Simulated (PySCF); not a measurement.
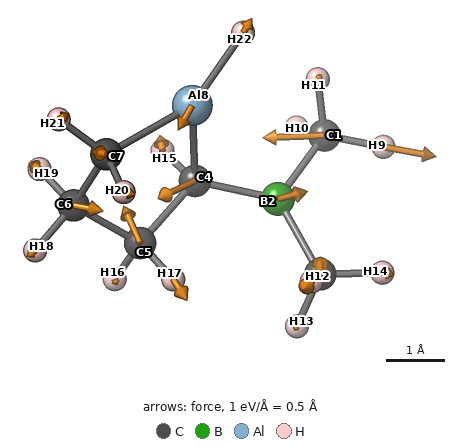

Starting geometry of C$_{6}$H$_{14}$AlB with the computed forces as orange arrows. The picture is a ball-and-stick view, seen at a tilt.

The start comes from GFN2-xTB. Its atoms were then displaced at random by about 0.01 Å.

Theory: PBE0-D3(BJ)/def2-SVP geometry optimisation, gas phase in PySCF. 

Q: What follows when this structure is relaxed?

A: It isn't relaxed: the largest force vector, on a C atom, is 2.18 eV/Å. The final displacements have little in common with the starting forces (cosine between the two patterns −0.03). The largest move after the best rigid fit is that of an H atom, 0.95 Å. By element the largest moves are H 0.95 Å, C 0.20 Å, Al 0.15 Å, B 0.09 Å. Near-neighbour distances that change, for instance: C–H 1.051 → 1.103 Å, Al–H 1.547 → 1.589 Å, Al–C 2.001 → 1.963 Å, C–C 1.571 → 1.535 Å. Among the angles between lasting bonds that change: Al–C–H 116.5° → 108.3°, B–C–Al 109.3° → 101.1°, B–C–H 107.8° → 114.6°. Among other motions, torsion angles change about B–C by about 45°, B–C by about 45°. After 16 geometry steps the energy has fallen by 33.6 kJ/mol. Cost: 4.5 min on 1 thread of Arm Neoverse V2 (shared host).
